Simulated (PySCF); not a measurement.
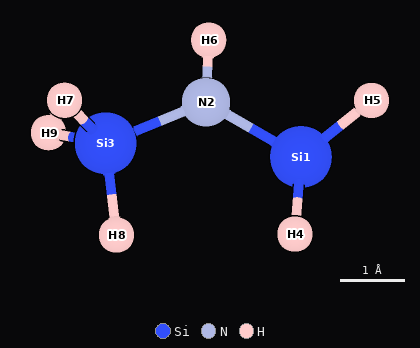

The structure as given in the input (ball-and-stick view, seen at a tilt; atoms are numbered from 1 in the order of the input). Bond lengths as drawn: H–N 1.01 Å, H–Si 1.48 to 1.49 Å and N–Si 1.73 Å.

## Run report: Si$_{2}$NH$_{6}$ (charge +1), single-point calculation

The run: single-point calculation of Si$_{2}$NH$_{6}$, charge +1. Method and program: RPA (PBE)/cc-pVDZ, RKS (PySCF 2.14.0).

The geometry is that of the parent species in another charge or spin state. The geometry comes from this level: PBE0-D4/def2-TZVP.

### The input (calc.py)
```python
from pyscf import gto, dft
from pyscf.gw.rpa import RPA

system = gto.Mole()
system.atom = 'input.xyz'
system.charge = 1
system.max_memory = 1860
system.verbose = 3
system.basis = 'cc-pvdz'
system.build()

mf = dft.RKS(system)
mf.xc = 'pbe'
mf.grids.level = 5
mf.conv_tol = 1e-10
mf.kernel()
if not mf.converged:
    mf = mf.newton().run(mf.mo_coeff, mf.mo_occ)

rpa = RPA(mf, frozen=11)
rpa.kernel()
e_exx = mf.to_hf().energy_tot(mf.make_rdm1())
etot = e_exx + rpa.e_corr
print('E = %.10f Eh' % etot)
```

### File input.xyz
```
9
H6NSi2
Si    -1.200900     0.925300    -0.948400
N      0.196900     0.625800     0.025200
Si     0.611700    -0.820500     0.880200
H     -1.616500    -0.372000    -1.554500
H     -0.842900     1.913400    -2.010900
H      0.764100     1.439300     0.222200
H      1.982600    -1.276500     0.525400
H     -0.378200    -1.853400     0.488500
H      0.571600    -0.627700     2.355400
```

Launch command:
```bash
OMP_NUM_THREADS=1 python calc.py
```

### Log
```
converged SCF energy = -636.662226051608
E(RPA) = -636.154372485211  E_corr = -0.667013245577012  E_hf = -635.487359239634
E = -636.1545287972 Eh
```

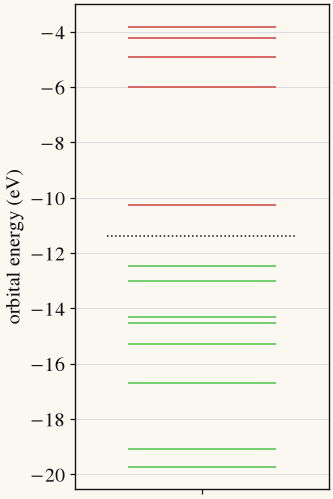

Orbital energies near the frontier (SCF reference); the dotted line parts filled from empty levels, and levels within 0.02 eV of each other stand side by side. Highest filled −12.48 eV, lowest empty −10.27 eV, 2.21 eV apart.

### Summary

```tsv
quantity	value
outcome	converged
total energy	−636.154529 hartree
SCF energy	−636.662226 hartree
correlation energy	−0.667013 hartree
basis functions	80
HOMO of the SCF reference	−12.48 eV
LUMO of the SCF reference	−10.27 eV
hardware	1 thread of Intel Xeon @ 2.70GHz, 189 GiB of memory available, shared host
wall time	18 s
peak memory	0.41 GiB
```

### Notes

The record of the run, not the program, notes: dipole of an ion depends on the origin.
